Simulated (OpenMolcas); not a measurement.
**InH3Cl− ([InClH3]-): an attempt with OpenMolcas**

Aim: the energy of InH3Cl− ([InClH3]-).

The results are computed with OpenMolcas 26.06.

### Step 1. The structure to begin with

InH3Cl− has 5 atoms, charge -1, and is taken as a singlet. SMILES: `[H][In-]([H])([H])[Cl]`. Geometry: a GFN2-xTB relaxation, a rough one for these elements and not checked as a minimum.

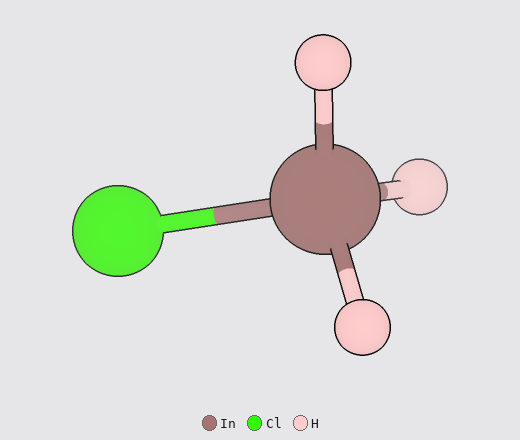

Viewed from a chosen angle; indium brown, chlorine green, hydrogen pink.

### Step 2. The run

step11.input reads:

```
&GATEWAY
  BasisSet
  In.ANO-RCC-VDZP....
  In1 -0.002150 0.000620 -0.175700 angstrom
  End of Basis
  BasisSet
  Cl.ANO-RCC-VDZP....
  Cl2 0.012800 -0.020350 2.163640 angstrom
  End of Basis
  BasisSet
  H.ANO-RCC-VDZP....
  H3 1.620790 0.013380 -0.670930 angstrom
  H4 -0.818090 1.410990 -0.645940 angstrom
  H5 -0.813350 -1.404640 -0.671060 angstrom
  End of Basis
  RICD

&SEWARD
  Relativistic=R02E00

&RASSCF
  FileOrb=$CurrDir/step2.RasOrb
  Spin=1
  Nactel=6 0 0
  Inactive=32
  Ras2=82
  OrbListing=Nothing

&CASPT2
```

Run with:

```sh
$ export MOLCAS_MEM=1860
$ pymolcas step11.input > step11.log
```

Standard output:

```text
--- Start Module: gateway ---

                                              &GATEWAY

                       available to each process: 1.9 GB of memory, 1 thread

++    Symmetry information:
      ---------------------

                    Character Table for C1

                             E
                    a        1  x, y, xy, Rz, z, xz, Ry, yz, Rx, I
--

++    Basis set information:
      ----------------------

      Basis set label: IN.ANO-RCC...6S5P3D1F.

      Electronic valence basis set:
      ------------------
      Associated Effective Charge  49.000000 au
      Associated Actual Charge     49.000000 au
      Nuclear Model: Point charge

      Shell  nPrim  nBasis  Cartesian Spherical Contaminant
         s      22       6        X
         p      19       5        X
         d      13       3                 X
         f       5       1                 X

      Basis set label: CL.ANO-RCC...4S3P1D.

      Electronic valence basis set:
      ------------------
      Associated Effective Charge  17.000000 au
      Associated Actual Charge     17.000000 au
      Nuclear Model: Point charge

      Shell  nPrim  nBasis  Cartesian Spherical Contaminant
         s      17       4        X
         p      12       3        X
         d       5       1                 X

      Basis set label: H.ANO-RCC...2S1P.

[... 79 lines left out ...]
                   Integrals are discarded if absolute value <: 1.00E-14
                   Integral cutoff threshold is set to       <: 1.00E-16

            Nuclear Potential Energy            243.11630818 au

      Basis set specifications :
      Symmetry species         a
      Basis functions           76

--- Stop Module: seward /rc=_RC_ALL_IS_WELL_ ---
--- Module seward spent 2 seconds ---

--- Start Module: rasscf ---

                                              &RASSCF

                       available to each process: 1.9 GB of memory, 1 thread

 ****************** ERROR *******************
 ###############################################################################
 ###############################################################################
 ###    ERROR: Erroneous nr of orbitals.                                     ###
 ###############################################################################
 Inappropriate nr of orbitals. One or more of
 these orbital counts is wrong or too large.
  Negative values.
    All orbitals:  76
          Frozen:   0
        Inactive:  32
          Active:  82
           RAS-1:   0
           RAS-2:  82
           RAS-3:   0
       Secondary: -38
         Deleted:   0
 Basis functions:  76
  Have you used a too small basis set?
 ********************************************
--- Stop Module: rasscf /rc=_RC_INPUT_ERROR_ ---

.####################.
.# User input error #.
.####################.

    Timing: Wall=9.36 User=8.44 System=0.90
```

Run time: 9.6 s. Hardware: 1 thread of Arm Neoverse V1, shared host; peak memory 0.37 GiB.

### Step 3. Reading the log

The program broke off before the end.

The telling line is `ERROR: Erroneous nr of orbitals.`. The fault: the active space holds more orbitals than the basis has.
